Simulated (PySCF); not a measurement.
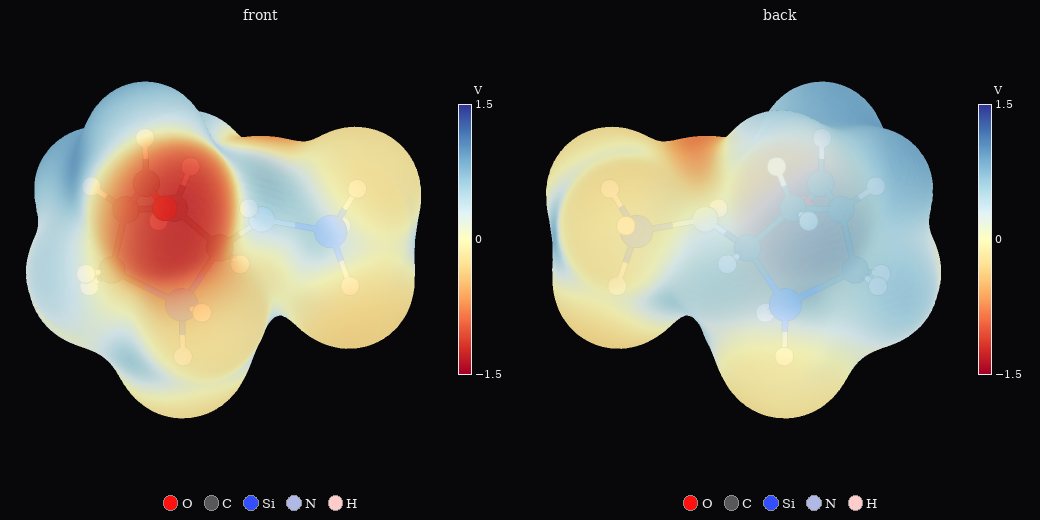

The picture shows: C5H13NOSi2. The molecular electrostatic potential painted on the density surface at 0.001 e/bohr³, seen from the front and from behind; red is negative and blue positive.

Geometry: GFN2-xTB.

Level of theory: PBE0/pcSseg-1, SCF density, gas phase, non-relativistic (PySCF 2.14.0).

Input

```
{"job": {"kind": "nmr", "xc": "PBE0", "basis": "pcSseg-1"}, "charge": 0, "multiplicity": 1}
O     -1.332614     1.142590     1.584481
C     -1.791945     1.130175     0.473710
C     -1.875836    -0.088052    -0.387294
C     -1.804231    -1.347589     0.472856
Si     0.020261    -1.435781     1.012996
C      0.634080    -0.338636    -0.448656
N      1.281488     0.897483    -0.059637
Si     2.979068     1.124244    -0.084442
C     -0.626268    -0.066622    -1.292304
H     -2.148139     2.064179    -0.003037
H     -2.780995    -0.040038    -1.001591
H     -2.510696    -1.286336     1.297913
H     -2.079490    -2.212774    -0.129220
H      0.332713    -0.892328     2.327058
H      0.535848    -2.804611     0.877222
H      1.355836    -0.871224    -1.072960
H      0.760774     1.391769     0.647976
H      3.158556     2.546884     0.193411
H      3.405760     0.752599    -1.435995
H      3.749331     0.318882     0.878702
H     -0.532603     0.888884    -1.813074
H     -0.741309    -0.854312    -2.038963
```

Command:

```sh
OMP_NUM_THREADS=1 python probes_run.py task.json out
```

Describe the electrostatic potential map.

The most negative region (about −1.2 V) lies over O1, the most positive (about +0.9 V) over C2, C3, H10 and H11. O1 is a likely acceptor of a hydrogen bond.

Timing: the PBE0/pcSseg-1 NMR shielding run behind this (22 atoms in its input) took 1.7 min on one thread of Arm Neoverse N1, with a peak memory of 1 GiB. The host was shared, so the time is rough.
